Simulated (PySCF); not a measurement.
# C₅H₁₀O (SMILES C=C(CC)CO): what the fields show

Input file:

```
{"job": {"kind": "uv", "xc": "PBE0", "basis": "def2-SVPD", "nstates": 6, "ntriplets": 2}, "charge": 0, "multiplicity": 1}
C      0.766270     1.502347    -0.538823
C      0.381556     0.445056     0.157402
C     -1.027882     0.270886     0.653904
C     -1.862087    -0.566083    -0.318299
C      1.320918    -0.689644     0.484890
O      2.536402    -0.675981    -0.219225
H      0.088490     2.306746    -0.766918
H      1.778601     1.615392    -0.888636
H     -1.494573     1.250664     0.766700
H     -1.015308    -0.217013     1.631122
H     -2.887929    -0.641714     0.034032
H     -1.867181    -0.103514    -1.302608
H     -1.458745    -1.571673    -0.412737
H      0.798915    -1.646945     0.325482
H      1.594906    -0.635861     1.544271
H      2.340049    -0.633718    -1.161970
```

Command:

```sh
OMP_NUM_THREADS=1 python probes_run.py task.json out
```

Geometry: GFN2-xTB.

These are results of PySCF 2.14.0, PBE0/def2-SVPD, SCF density, gas phase, not measurements.

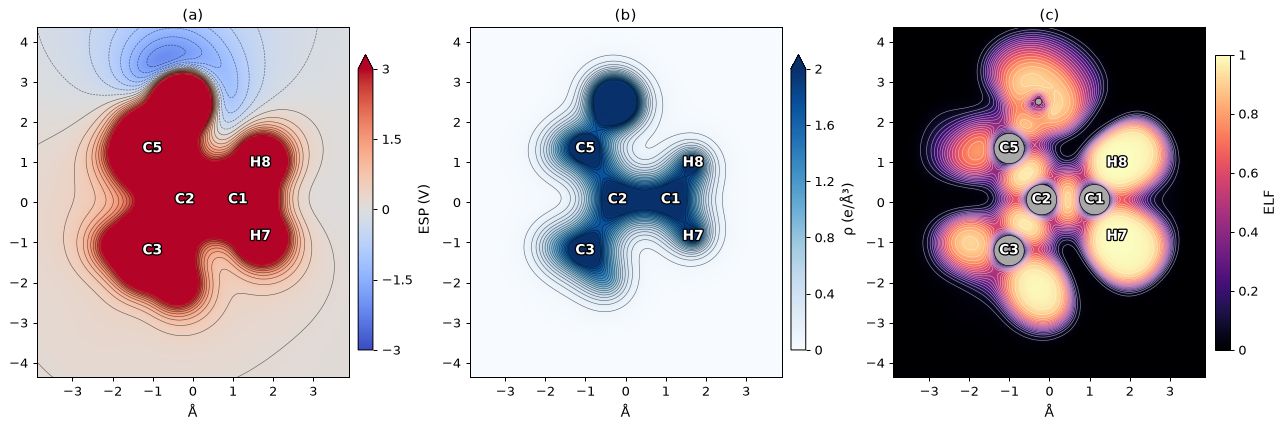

Figure 1. (a) molecular electrostatic potential; (b) total electron density; (c) ELF on the plane of atoms C2, C1 and H7. Grey discs cover the atomic cores in the ELF map.

Question: Interpret the plot.

Answer:
- Atoms in the plane: C and H.
- C–C (1.32 Å): the density is about 2.3 e/Å³ at the midpoint; the ELF peaks at about 0.90 between the atoms: a multiple bond.
- C–C (1.50 Å): the density is about 1.7 e/Å³ at the midpoint; the ELF peaks at about 0.95 between the atoms, as expected for localised, covalent bonding.
- C–H (1.08 Å): ρ at the midpoint is about 2 e/Å³; the ELF climbs to about 1 towards the hydrogen, as it does in any bond to H (an ordinary covalent bond to hydrogen).
- The ELF also peaks beside O6, away from the bonds: lone-pair regions.
- In this plane, outside the dense part of the molecule, the potential is most negative (−2.1 V) near O6, which lies off the plane.

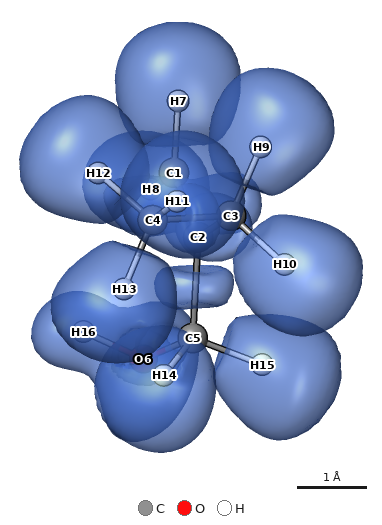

Figure 2. Isosurface of the ELF at 0.75 (blue), seen at an oblique angle. Only the valence region is drawn (cores and ρ < 0.01 e/Å³ removed).

Question: Describe the localisation domains.

Answer: At this value the surface marks out four regions between bonded C–C atoms (shared pairs), nine regions around hydrogen nuclei and one joined region spread over several atoms (H, O), in which their bonds and any lone pairs are merged. Along the contacts the grid gives the following. C–O (1.40 Å): the ELF peaks at about 0.90 between the atoms, as expected for a shared but strongly polarised pair.

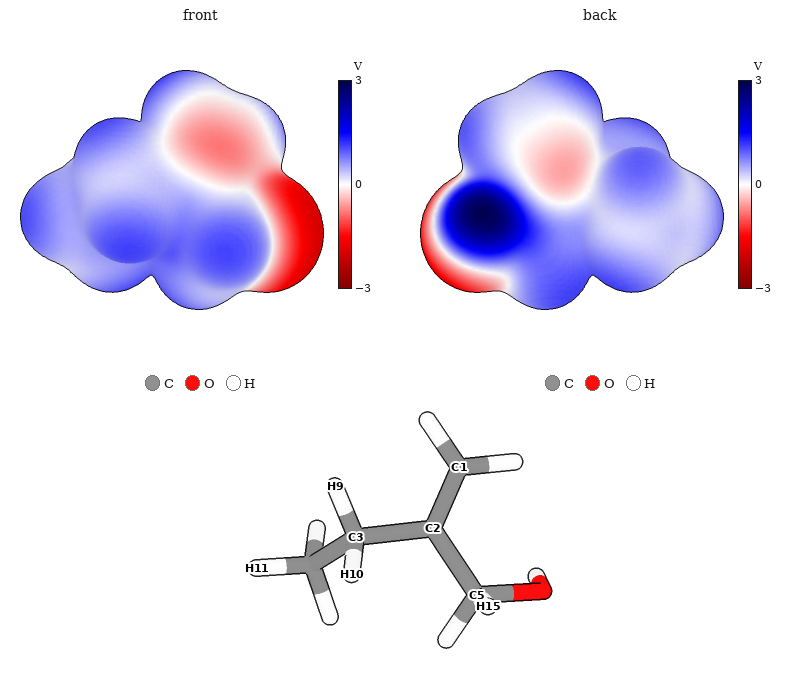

Figure 3. The electrostatic potential painted on the density surface at 0.004 e/bohr³, seen from the front and from behind; red is negative and blue positive. The bare structure is drawn below in the same view.

Question: Describe the electrostatic potential map.

Answer: The most negative region (about −1.8 V) lies over O6, the most positive (about +2.8 V) over H16. O6 is a likely acceptor of a hydrogen bond.

Cost: the TDDFT PBE0/def2-SVPD run behind this (16 atoms in its input) needed 28 s (wall time) on one thread of Intel Xeon Platinum 8488C, with a peak memory of 0.83 GiB. The host was shared with other jobs.
